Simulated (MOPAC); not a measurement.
## Run report: C2H6GeO2, geometry relaxation (part 1 of 2)

- system: C2H6GeO2, SMILES C[O][Ge][O]C
- method: PM3, closed shell (MOPAC 23.2.5)

The atoms were displaced at random from an optimised geometry.

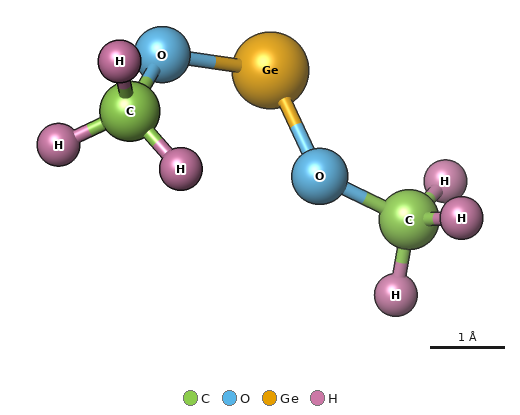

*The structure as given in the input (ball-and-stick view, seen at a tilt). Sticks mark near contacts.*

Bond lengths as drawn: C–H 1.08 to 1.13 Å, C–O 1.39 to 1.41 Å and Ge–O 1.76 to 1.79 Å.

**Key numbers**

- outcome: converged
- total energy: −36.965458 hartree
- dispersion energy: 0.000000 hartree
- heat of formation: −112.03 kcal/mol
- basis functions: 26
- largest force: 0.000 eV/Å
- HOMO: −9.63 eV
- LUMO: −0.33 eV
- dipole moment: 1.52 D
- hardware: 1 thread of Intel Xeon @ 2.50GHz (Skylake/Cascade Lake), 128 GiB of memory available, shared host
- peak memory: 0.076 GiB

**Notes**

MOPAC's energies along a path are heats of formation.

**The input (run.mop)**
```
PM3 SINGLET CYCLES=300 PRECISE GRADIENTS DISP GNORM=0.01 THREADS=1 AUX(PRECISION=6)
C2H6GeO2 optimise

C -0.583134 1 0.285128 1 2.076053 1
O 0.732580 1 -0.160344 1 1.857780 1
Ge 1.503339 1 -0.492652 1 0.315598 1
O 0.159971 1 -0.067897 1 -0.791324 1
C 0.229866 1 -0.184972 1 -2.175513 1
H -1.083287 1 -0.447282 1 2.730519 1
H -0.546966 1 1.258578 1 2.592190 1
H -1.150625 1 0.395739 1 1.160783 1
H 0.062669 1 0.787964 1 -2.611816 1
H 1.242668 1 -0.549433 1 -2.515956 1
H -0.496660 1 -0.883265 1 -2.572216 1
```

Command:
```bash
mopac run.mop
```

**Output**
```
MOPAC v23.2.5
PM3 CALCULATION RESULTS

 *  PM3        - The PM3 Hamiltonian to be used
 *  SINGLET    - SPIN STATE DEFINED AS A SINGLET
 *  PRECISE    - TIGHTER CRITERIA TO BE USED
 *  THREADS=1  - MULTI-THREADING NOT USED
 *  CYCLES=    - DO A MAXIMUM OF 300 STEPS
 *  GNORM      - EXIT WHEN GRADIENT NORM DROPS BELOW 0.010
 *  AUX        - OUTPUT AUXILIARY INFORMATION
 *  GRADIENTS  - ALL GRADIENTS TO BE PRINTED
 *  DISP       - PRINT DISPERSION AND HYDROGEN BOND ENERGIES
PM3 SINGLET CYCLES=300 PRECISE GRADIENTS DISP GNORM=0.01 THREADS=1 AUX(PRECISION=6)
 C2H6GeO2 optimise

   ATOM   CHEMICAL          X               Y               Z
  NUMBER   SYMBOL      (ANGSTROMS)     (ANGSTROMS)     (ANGSTROMS)

     1       C         -0.58313400  *   0.28512800  *   2.07605300  *
     2       O          0.73258000  *  -0.16034400  *   1.85778000  *
     3      Ge          1.50333900  *  -0.49265200  *   0.31559800  *
     4       O          0.15997100  *  -0.06789700  *  -0.79132400  *
     5       C          0.22986600  *  -0.18497200  *  -2.17551300  *
     6       H         -1.08328700  *  -0.44728200  *   2.73051900  *
     7       H         -0.54696600  *   1.25857800  *   2.59219000  *
     8       H         -1.15062500  *   0.39573900  *   1.16078300  *
     9       H          0.06266900  *   0.78796400  *  -2.61181600  *
    10       H          1.24266800  *  -0.54943300  *  -2.51595600  *
    11       H         -0.49666000  *  -0.88326500  *  -2.57221600  *

          CARTESIAN COORDINATES

    NO.       ATOM           X           Y           Z

     1         C         -0.5831      0.2851      2.0761
     2         O          0.7326     -0.1603      1.8578
     3        Ge          1.5033     -0.4927      0.3156
     4         O          0.1600     -0.0679     -0.7913
     5         C          0.2299     -0.1850     -2.1755
     6         H         -1.0833     -0.4473      2.7305
     7         H         -0.5470      1.2586      2.5922
     8         H         -1.1506      0.3957      1.1608
     9         H          0.0627      0.7880     -2.6118
    10         H          1.2427     -0.5494     -2.5160
    11         H         -0.4967     -0.8833     -2.5722

           Empirical Formula: C2 H6 O2 Ge  =    11 atoms

      MOLECULAR POINT GROUP   :   Cs

 SINGLET STATE CALCULATION

      RHF CALCULATION, NO. OF DOUBLY OCCUPIED LEVELS = 15

          Geometry optimization using EF

          DIAGONAL MATRIX USED AS START HESSIAN
```

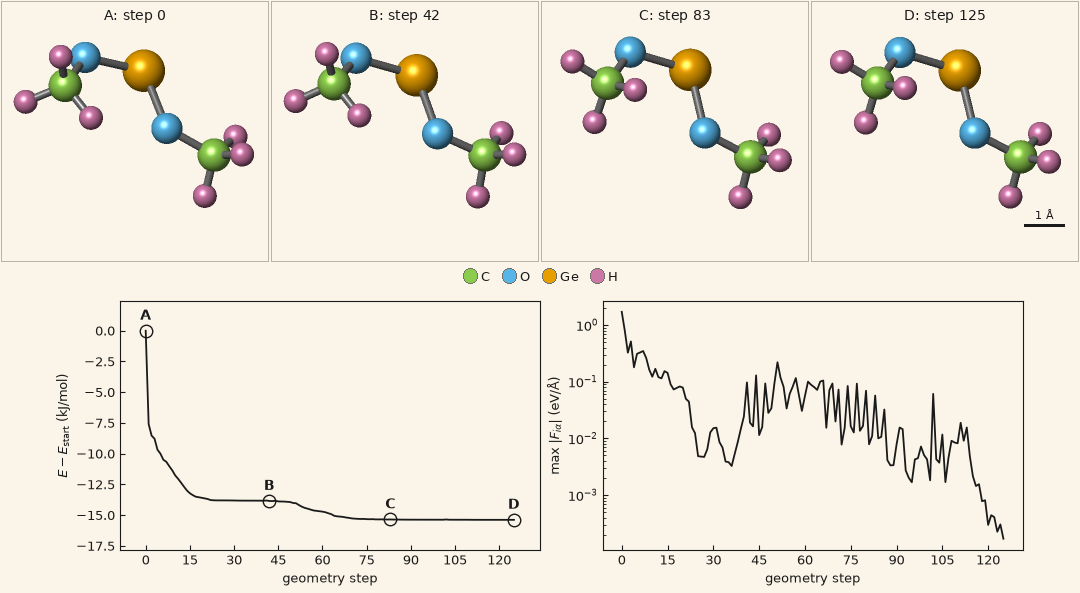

*Frames of the relaxation (ball-and-stick view, seen at a tilt) above the curves, on which the letters mark them (steps are counted from 0).*

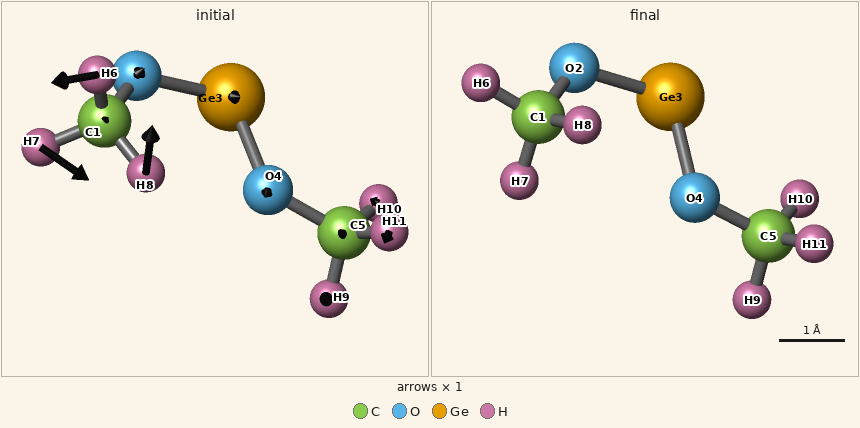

*Before (left) and after (right) the relaxation, at one scale (ball-and-stick view, seen at a tilt). The black arrows give the displacements, at true length.*

Over 125 geometry steps the energy falls by 15.4 kJ/mol. The largest force component goes from 1.7 to 0.00017 eV/Å. The atom that moves furthest after the best rigid fit is H8 (0.94 Å). By element the largest moves are H 0.94 Å, Ge 0.22 Å, O 0.22 Å, C 0.14 Å. Distances before and after: O2–Ge3 1.756 → 1.789 Å, C1–O2 1.406 → 1.375 Å, C5–H10 1.129 → 1.101 Å, Ge3–O4 1.792 → 1.812 Å. Among the angles that change: Ge3–O4–C5 123.9° → 112.8°, O4–C5–H11 112.7° → 108.7°, C1–O2–Ge3 127.4° → 123.6°. (Atoms are counted from 1 in the order of the input.)

```
 CYCLE:     1 TIME:   0.008 TIME LEFT:  2.00D  GRAD.:    86.474 HEAT: -108.3519
 CYCLE:     2 TIME:   0.008 TIME LEFT:  2.00D  GRAD.:    29.776 HEAT: -110.1648
 CYCLE:     3 TIME:   0.008 TIME LEFT:  2.00D  GRAD.:    16.577 HEAT: -110.3898
 CYCLE:     4 TIME:   0.004 TIME LEFT:  2.00D  GRAD.:    24.055 HEAT: -110.4506
 CYCLE:     5 TIME:   0.004 TIME LEFT:  2.00D  GRAD.:     9.453 HEAT: -110.6643
 CYCLE:     6 TIME:   0.004 TIME LEFT:  2.00D  GRAD.:    14.588 HEAT: -110.7406
 CYCLE:     7 TIME:   0.004 TIME LEFT:  2.00D  GRAD.:    14.131 HEAT: -110.8591
 CYCLE:     8 TIME:   0.008 TIME LEFT:  2.00D  GRAD.:    13.723 HEAT: -110.8989
 CYCLE:     9 TIME:   0.004 TIME LEFT:  2.00D  GRAD.:     9.828 HEAT: -110.9842
 CYCLE:    10 TIME:   0.000 TIME LEFT:  2.00D  GRAD.:     7.616 HEAT: -111.0639
[... 106 lines of further cycles ...]
 CYCLE:   117 TIME:   0.000 TIME LEFT:  2.00D  GRAD.:     0.055 HEAT: -112.0263
 CYCLE:   118 TIME:   0.004 TIME LEFT:  2.00D  GRAD.:     0.063 HEAT: -112.0263
 CYCLE:   119 TIME:   0.004 TIME LEFT:  2.00D  GRAD.:     0.031 HEAT: -112.0263
 CYCLE:   120 TIME:   0.000 TIME LEFT:  2.00D  GRAD.:     0.029 HEAT: -112.0263
 CYCLE:   121 TIME:   0.004 TIME LEFT:  2.00D  GRAD.:     0.016 HEAT: -112.0263
 CYCLE:   122 TIME:   0.004 TIME LEFT:  2.00D  GRAD.:     0.019 HEAT: -112.0263
 CYCLE:   123 TIME:   0.004 TIME LEFT:  2.00D  GRAD.:     0.015 HEAT: -112.0263
 CYCLE:   124 TIME:   0.000 TIME LEFT:  2.00D  GRAD.:     0.011 HEAT: -112.0263
 CYCLE:   125 TIME:   0.004 TIME LEFT:  2.00D  GRAD.:     0.011 HEAT: -112.0263
 CYCLE:   126 TIME:   0.004 TIME LEFT:  2.00D  GRAD.:     0.009 HEAT: -112.0263

     GRADIENT =  0.00889 IS LESS THAN CUTOFF =  0.01000

 -------------------------------------------------------------------------------
 PM3 SINGLET CYCLES=300 PRECISE GRADIENTS DISP GNORM=0.01 THREADS=1 AUX(PRECISION=6)
 C2H6GeO2 optimise

     GEOMETRY OPTIMISED USING EIGENVECTOR FOLLOWING (EF).
     SCF FIELD WAS ACHIEVED

                              PM3 CALCULATION

          FINAL HEAT OF FORMATION =       -112.02634 KCAL/MOL =    -468.71822 KJ/MOL

          TOTAL ENERGY            =     -23196.17501 KCAL/MOL = ELECTRONIC ENERGY + CORE-CORE REPULSION
          ENERGY OF ATOMS         =      23084.14867 KCAL/MOL
                              SUM =       -112.02634 KCAL/MOL
          DISPERSION ENERGY       =          0.00000 KCAL/MOL
                              SUM =       -112.02634 KCAL/MOL = FINAL HEAT OF FORMATION

          TOTAL ENERGY            =      -1005.88135 EV
          ELECTRONIC ENERGY       =      -3097.52759 EV
          CORE-CORE REPULSION     =       2091.64624 EV
          COSMO AREA              =        132.16 SQUARE ANGSTROMS
          COSMO VOLUME            =        122.41 CUBIC ANGSTROMS

          GRADIENT NORM           =          0.00889          =       0.00268 PER ATOM
          IONIZATION POTENTIAL    =          9.626536 EV
          HOMO LUMO ENERGIES (EV) =         -9.627 -0.333
          NO. OF FILLED LEVELS    =         15
          MOLECULAR WEIGHT        =        134.6582         POINT GROUP:  Cs

          MOLECULAR DIMENSIONS (Angstroms)

            Atom       Atom       Distance
            H    10    H     6     5.92044
           Ge     3    H    11     2.71958
            H     9    H     8     1.89608

          SCF CALCULATIONS        =        145

          WALL-CLOCK TIME         =      0.457 SECONDS
          COMPUTATION TIME        =      0.450 SECONDS

       FINAL  POINT  AND  DERIVATIVES

   PARAMETER     ATOM    TYPE            VALUE        GRADIENT
      1          1  C    CARTESIAN X    -0.548767     -0.000277  KCAL/ANGSTROM
      2          1  C    CARTESIAN Y     0.244660      0.002932  KCAL/ANGSTROM
      3          1  C    CARTESIAN Z     2.075508      0.000446  KCAL/ANGSTROM
      4          2  O    CARTESIAN X     0.720512      0.000045  KCAL/ANGSTROM
      5          2  O    CARTESIAN Y    -0.247480      0.000919  KCAL/ANGSTROM
      6          2  O    CARTESIAN Z     1.880995      0.000433  KCAL/ANGSTROM
      7          3 Ge    CARTESIAN X     1.438150      0.000169  KCAL/ANGSTROM
      8          3 Ge    CARTESIAN Y    -0.526710     -0.000946  KCAL/ANGSTROM
      9          3 Ge    CARTESIAN Z     0.265674      0.000099  KCAL/ANGSTROM
     10          4  O    CARTESIAN X     0.061330      0.000991  KCAL/ANGSTROM
     11          4  O    CARTESIAN Y     0.007074      0.003182  KCAL/ANGSTROM
     12          4  O    CARTESIAN Z    -0.783630     -0.002118  KCAL/ANGSTROM
     13          5  C    CARTESIAN X     0.340707     -0.002376  KCAL/ANGSTROM
     14          5  C    CARTESIAN Y    -0.102796     -0.001287  KCAL/ANGSTROM
     15          5  C    CARTESIAN Z    -2.130708      0.000284  KCAL/ANGSTROM
     16          6  H    CARTESIAN X    -0.707047     -0.000917  KCAL/ANGSTROM
     17          6  H    CARTESIAN Y     0.299830     -0.002470  KCAL/ANGSTROM
     18          6  H    CARTESIAN Z     3.159121     -0.001174  KCAL/ANGSTROM
     19          7  H    CARTESIAN X    -0.661897     -0.000265  KCAL/ANGSTROM
     20          7  H    CARTESIAN Y     1.249486     -0.003930  KCAL/ANGSTROM
     21          7  H    CARTESIAN Z     1.649593      0.000374  KCAL/ANGSTROM
     22          8  H    CARTESIAN X    -1.309423      0.001774  KCAL/ANGSTROM
     23          8  H    CARTESIAN Y    -0.415179      0.003126  KCAL/ANGSTROM
     24          8  H    CARTESIAN Z     1.639745      0.000092  KCAL/ANGSTROM
     25          9  H    CARTESIAN X     0.247619     -0.000070  KCAL/ANGSTROM
     26          9  H    CARTESIAN Y     0.888245     -0.002063  KCAL/ANGSTROM
     27          9  H    CARTESIAN Z    -2.591526      0.000858  KCAL/ANGSTROM
     28         10  H    CARTESIAN X     1.348672     -0.000339  KCAL/ANGSTROM
     29         10  H    CARTESIAN Y    -0.494376     -0.000255  KCAL/ANGSTROM
     30         10  H    CARTESIAN Z    -2.335869     -0.000193  KCAL/ANGSTROM
     31         11  H    CARTESIAN X    -0.397078      0.001267  KCAL/ANGSTROM
     32         11  H    CARTESIAN Y    -0.772183      0.000790  KCAL/ANGSTROM
     33         11  H    CARTESIAN Z    -2.589817      0.000899  KCAL/ANGSTROM

   ATOM   CHEMICAL          X               Y               Z
  NUMBER   SYMBOL      (ANGSTROMS)     (ANGSTROMS)     (ANGSTROMS)

     1       C         -0.54876729  *   0.24466011  *   2.07550810  *
     2       O          0.72051183  *  -0.24748023  *   1.88099522  *
     3      Ge          1.43815018  *  -0.52670950  *   0.26567387  *
     4       O          0.06133015  *   0.00707379  *  -0.78363001  *
     5       C          0.34070663  *  -0.10279621  *  -2.13070784  *
     6       H         -0.70704664  *   0.29982961  *   3.15912141  *
     7       H         -0.66189717  *   1.24948569  *   1.64959334  *
     8       H         -1.30942344  *  -0.41517939  *   1.63974471  *
     9       H          0.24761908  *   0.88824527  *  -2.59152613  *
    10       H          1.34867246  *  -0.49437632  *  -2.33586894  *
    11       H         -0.39707752  *  -0.77218343  *  -2.58981723  *

                             CARTESIAN COORDINATES
```
